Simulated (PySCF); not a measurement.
Run report: C4H7FSe, NMR shielding calculation

The run: NMR shielding calculation of C4H7FSe, SMILES CC(=[Se])CCF. Method and program: GIAO PBE0/pcSseg-1 NMR shielding, non-relativistic, gas phase (PySCF 2.14.0).

The geometry comes from this level: GFN2-xTB. It belongs to a series of runs on one base structure; here: PBE0/pcSseg-1; aux def2-universal-jkfit. Figures and captions count atoms from 1; the log counts them from 0 in places.

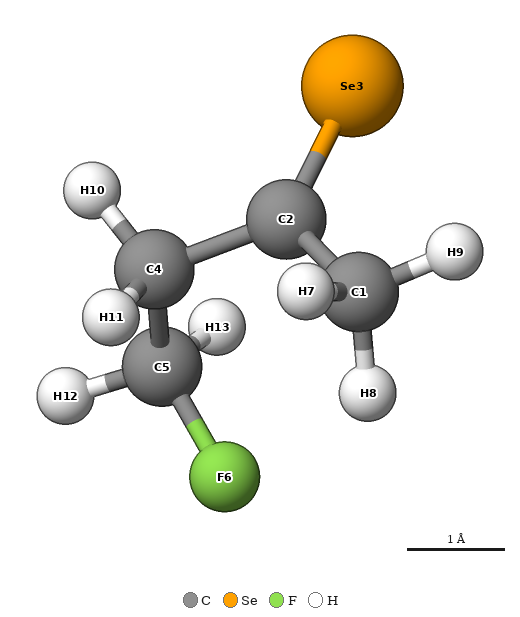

*The structure (ball-and-stick view, seen at a tilt; atoms are numbered from 1 in the order of the input).*

Bond lengths as drawn: C–C 1.48 to 1.53 Å, C–F 1.37 Å, C–H 1.09 Å and C–Se 1.77 Å.

**Input**
```
{"job": {"kind": "nmr", "xc": "PBE0", "basis": "pcSseg-1", "pop": true, "scf": {"aux": "def2-universal-jkfit"}}, "charge": 0, "multiplicity": 1}
C      1.745406    -0.160968     0.077078
C      0.585015     0.760561     0.087097
Se     0.654036     2.397086    -0.578885
C     -0.697145     0.208436     0.630878
C     -1.528236    -0.418003    -0.492029
F     -0.911903    -1.544843    -0.974208
H      1.983652    -0.480257     1.093206
H      1.488922    -1.060044    -0.487376
H      2.620832     0.305045    -0.367047
H     -1.298723     1.006117     1.068866
H     -0.499257    -0.556734     1.384393
H     -2.511284    -0.729438    -0.125632
H     -1.635701     0.273527    -1.334068
```

The first line tells a small driver script what to run in PySCF; the rest is the geometry in Å.

Hardware: 1 CPU thread, shared host.

Launch command:
```bash
OMP_NUM_THREADS=1 python <driver script> task.json out
```

**Log**
```
final grid: 107120 points
cycle   1  E = -2657.0950300781  dE = -4.038e-01  |g| = 7.941e-01  |ddm| = 3.300e+00
cycle   2  E = -2657.0490690072  dE =  4.596e-02  |g| = 7.745e-01  |ddm| = 9.845e-01
cycle   3  E = -2657.1309618899  dE = -8.189e-02  |g| = 3.275e-01  |ddm| = 8.089e-01
cycle   4  E = -2657.1521985495  dE = -2.124e-02  |g| = 1.177e-01  |ddm| = 3.784e-01
cycle   5  E = -2657.1554446344  dE = -3.246e-03  |g| = 2.823e-02  |ddm| = 1.391e-01
cycle   6  E = -2657.1556319509  dE = -1.873e-04  |g| = 4.358e-03  |ddm| = 2.793e-02
cycle   7  E = -2657.1556355570  dE = -3.606e-06  |g| = 1.426e-03  |ddm| = 3.998e-03
cycle   8  E = -2657.1556361595  dE = -6.025e-07  |g| = 1.504e-04  |ddm| = 2.033e-03
cycle   9  E = -2657.1556361651  dE = -5.583e-09  |g| = 5.033e-05  |ddm| = 2.507e-04
cycle  10  E = -2657.1556361657  dE = -5.739e-10  |g| = 1.601e-05  |ddm| = 7.153e-05
converged SCF energy = -2657.1556361657

GIAO shielding tensors (ppm)
atom      isotropic    diamagn.    paramagn.     s11        s22        s33       span
  0 C      135.650     247.235    -111.586    107.697    121.336    177.917     70.220
  1 C     -121.736     259.993    -381.729   -340.837   -172.680    148.309    489.146
  2 Se    -571.779    2998.382   -3570.162  -3087.275   -279.834   1651.772   4739.047
  3 C      125.304     249.305    -124.002    103.418    124.524    147.969     44.550
  4 C       92.758     240.523    -147.765     59.493     80.399    138.384     78.891
  5 F      410.117     474.873     -64.756    354.644    410.611    465.095    110.451
  6 H       28.452      28.762      -0.309     25.428     27.537     32.392      6.964
  7 H       28.035      29.296      -1.261     24.816     28.901     30.387      5.571
  8 H       27.899      29.192      -1.293     24.026     28.551     31.121      7.094
  9 H       28.313      30.510      -2.197     24.043     29.363     31.534      7.491
 10 H       27.805      31.124      -3.319     25.773     27.761     29.882      4.109
 11 H       26.452      27.677      -1.225     22.096     26.938     30.323      8.228
 12 H       26.761      28.637      -1.876     22.796     27.077     30.410      7.614
```

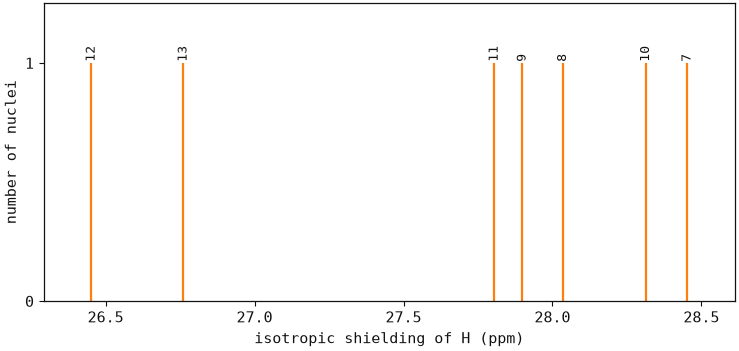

*Isotropic shieldings of the hydrogen nuclei in this fixed geometry, labelled by atom number; shielding grows to the right, so chemical shift grows to the left.*

The least shielded is H12 (26.5 ppm), the most shielded H7 (28.5 ppm).

**Key numbers**

- outcome: converged
- total energy: −2657.155636 hartree
- HOMO: −6.12 eV
- LUMO: −2.28 eV
- dipole moment: 2.13 D
- isotropic shielding, C: −121.7 to 135.6 ppm
- isotropic shielding, Se: −571.8 ppm
- isotropic shielding, F: 410.1 ppm
- isotropic shielding, H: 26.5 to 28.5 ppm
- wall time: 17 s
- peak memory: 0.75 GiB

**Notes**

Settings chosen away from the usual ones: PBE0/pcSseg-1; aux def2-universal-jkfit. Spin–orbit coupling is left out, which matters for the heavy atoms.

Hardware: one thread of AMD EPYC 7R13. The machine was shared with other jobs.
